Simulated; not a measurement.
# YC: thermal expansion from first principles

YC (space group Fm3̄m, No. 225), with a = 5.033 Å. Computed with PBEsol phonons from the program in the quasi-harmonic approximation.

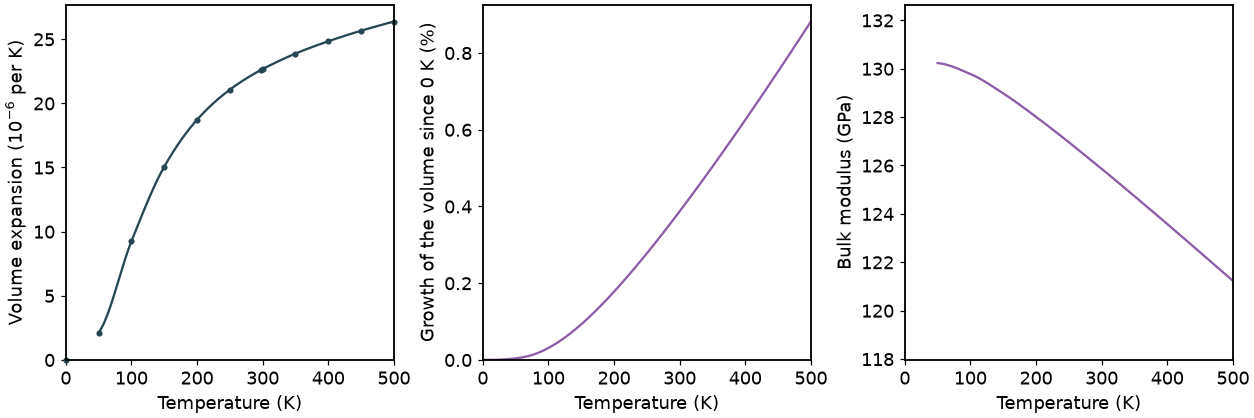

At 300 K the volume grows by 22.7 × 10⁻⁶ per kelvin, which is 7.6 × 10⁻⁶ for a length. From 0 to 500 K the volume grows by 0.88 % in all. The bulk modulus falls from 130 GPa near 0 K to 121 GPa at 500 K. The quasi-harmonic approximation behind this lets the phonons depend on the volume and on nothing else, which fails near melting.

The structure was drawn up for calculations; no measured crystal of this kind stands behind it.

Measured cost: 31 min on 4 threads of Arm Neoverse V2, shared host (DFPT phonons and thermal expansion, PBEsol, YC, 2 atoms, k-mesh 16×16×16, cutoff 487.2 eV, q-mesh 4×4×4).
